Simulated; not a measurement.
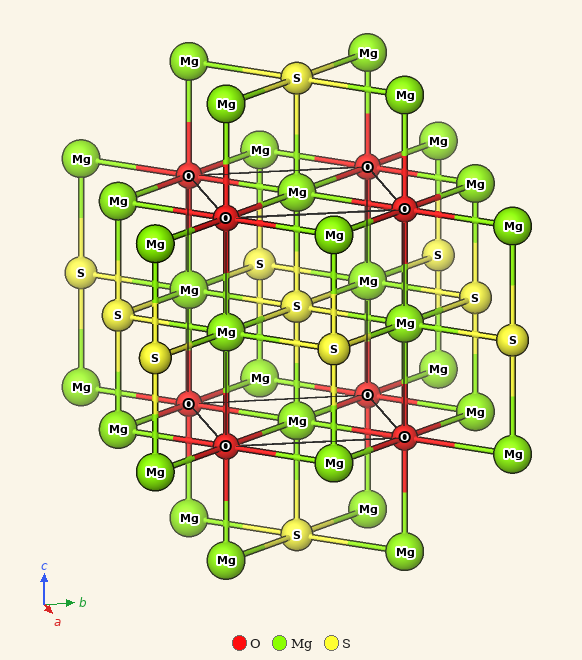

Shown here is a ball-and-stick view of the crystal, taken slightly off an axis. Atoms at the boundary of the conventional unit cell (the box) are drawn once for each face, edge or corner they touch. The first bonded neighbours in the surrounding cells are also shown.

Mg2SO, space group P4/mmm (No. 123), a = 3.598 Å, b = 3.598 Å, c = 4.634 Å, α = 90.00°, β = 90.00°, γ = 90.00°. The starting point was a structure type filled with these elements by a generator (whether the compound takes this form wasn't checked). The cell was then strained or its atoms displaced on purpose. It was the input of a calculation with the program.

This one geometry was computed with an electronic-structure code (DFT, plane waves, PAW) at three levels of theory: r2SCAN, HSE06 and PBE. It was relaxed with r2SCAN and then strained.

> Which level gives the highest pressure at this volume, and what does that say about its equilibrium volume?

Highest: PBE (-3.4 GPa), which points to the largest equilibrium volume. Lowest, with the smallest volume: r2SCAN (-5.7 GPa) and HSE06 (-6.0 GPa). Levels within 0.5 GPa of each other can't be told apart.

> How does the band gap change with the level of theory?

PBE: a gap of 2.80 eV, direct; r2SCAN: a gap of 3.59 eV, direct; HSE06: a gap of 4.10 eV, direct.

> Collect the results in a table.

| level | cutoff (eV) | k-mesh of the run's cell | gap (eV) | pressure (GPa) |
| --- | --- | --- | --- | --- |
| r2SCAN | 500 | 8×8×6 | 3.59 | -5.7 |
| HSE06 | 420 | 6×6×4 | 4.10 | -6.0 |
| PBE | 420 | 8×8×6 | 2.80 | -3.4 |

Gaps are taken on the k-mesh, the band path or extra points of each run.

Wall time of the runs with 4 atoms in the input: PBE single point, 0.71 s; r2SCAN single point, 1.6 s; HSE06 single point, 15 s. They ran on 4 threads of Intel Xeon 6975P-C (Granite Rapids). Launch command: `dft run input.yaml --threads 4 --pin off --max-ram 3686MiB --backend cpu --events-out ev --progress --plain --runs-dir out`. Each time covers all that its run computed. The hosts were shared, and the program was a development build.
